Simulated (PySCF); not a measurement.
## Run report: CClF3, NMR shielding calculation

The run: NMR shielding calculation of CClF3. Method and program: GIAO PBE0/pcSseg-1 NMR shielding, non-relativistic, gas phase (PySCF 2.14.0).

The geometry comes from this level: GFN2-xTB, MD frame at 3300 fs, 600 K. Figures and captions count atoms from 1; the log counts them from 0 in places.

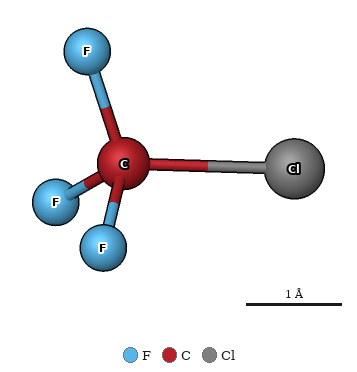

**Figure 1.** The structure as given in the input (ball-and-stick view, seen at a tilt). Bond lengths as drawn: C–Cl 1.83 Å and C–F 1.25 to 1.37 Å.

**Input**
```
{"job": {"kind": "nmr", "xc": "PBE0", "basis": "pcSseg-1", "pop": false}, "charge": 0, "multiplicity": 1}
F      0.521687     3.899206     0.373281
C     -0.621604     3.373718     0.648532
F     -1.064782     2.783607    -0.359991
F     -1.539302     4.352221     0.919231
Cl    -0.544985     2.327195     2.151360
```

The first line tells a small driver script what to run in PySCF; the rest is the geometry in Å.

Run as:
```bash
OMP_NUM_THREADS=1 python <driver script> task.json out
```

**The program's output**
```
coarse grid: 5968 points
cycle   1  E = -797.1038617058  dE =  9.513e-01  |g| = 9.330e-01  |ddm| = 1.922e+00
cycle   2  E = -796.9028315828  dE =  2.010e-01  |g| = 1.484e+00  |ddm| = 1.167e+00
cycle   3  E = -797.2619624400  dE = -3.591e-01  |g| = 4.682e-02  |ddm| = 7.205e-01
cycle   4  E = -797.2620128653  dE = -5.043e-05  |g| = 4.411e-02  |ddm| = 4.379e-02
cycle   5  E = -797.2622903033  dE = -2.774e-04  |g| = 5.402e-03  |ddm| = 2.185e-02
cycle   6  E = -797.2622952788  dE = -4.975e-06  |g| = 1.032e-03  |ddm| = 4.166e-03
final grid: 57768 points
cycle   7  E = -797.3068404322  dE = -2.332e-05  |g| = 4.581e-03  |ddm| = 1.076e-02
cycle   8  E = -797.3068382469  dE =  2.185e-06  |g| = 5.898e-03  |ddm| = 5.057e-03
cycle   9  E = -797.3068432851  dE = -5.038e-06  |g| = 6.112e-04  |ddm| = 2.819e-03
cycle  10  E = -797.3068433299  dE = -4.478e-08  |g| = 1.153e-04  |ddm| = 4.262e-04
cycle  11  E = -797.3068433320  dE = -2.079e-09  |g| = 5.683e-05  |ddm| = 1.261e-04
cycle  12  E = -797.3068433325  dE = -4.964e-10  |g| = 6.592e-06  |ddm| = 3.299e-05
```

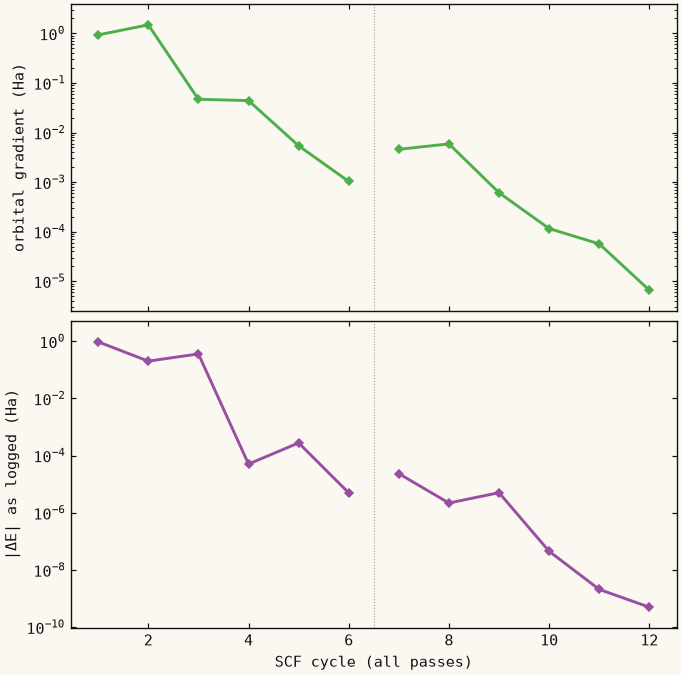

**Figure 2.** Convergence of the self-consistent field: orbital gradient and size of the energy change against the SCF cycle. The dotted line marks the change from a coarse to the final integration grid. The first 6 cycles use a coarse grid, the final grid takes over at cycle 7, and the field converges after 12 cycles in all.

```
converged SCF energy = -797.3068433325

GIAO shielding tensors (ppm)
atom      isotropic    diamagn.    paramagn.     s11        s22        s33       span
  0 F      217.318     469.112    -251.794    164.483    179.885    307.585    143.102
  1 C       49.763     238.405    -188.643     43.510     46.733     59.046     15.537
  2 F      227.317     477.225    -249.908    191.634    201.051    289.265     97.632
  3 F      179.307     464.481    -285.175     88.418    113.092    336.410    247.992
  4 Cl     531.416    1146.655    -615.239    240.413    278.802   1075.032    834.619
```

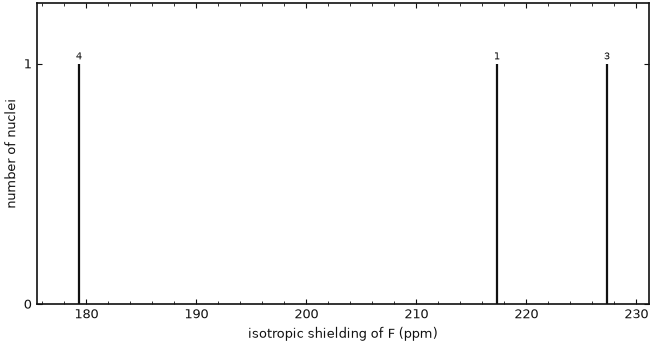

**Figure 3.** Isotropic shieldings of the fluorine nuclei in this fixed geometry, labelled by atom number; shielding grows to the right, so chemical shift grows to the left. The least shielded is F4 (179.3 ppm), the most shielded F3 (227.3 ppm).

**Key numbers**

- outcome: converged
- total energy: −797.306843 hartree
- HOMO: −9.90 eV
- LUMO: −0.42 eV
- dipole moment: 0.60 D
- isotropic shielding, F: 179.3 to 227.3 ppm
- isotropic shielding, C: 49.8 ppm
- isotropic shielding, Cl: 531.4 ppm
- hardware: 1 CPU thread, shared host
- wall time: 2.8 s
- peak memory: 0.41 GiB

Hardware used: one thread of Intel Xeon Platinum 8581C. The machine was shared with other jobs.
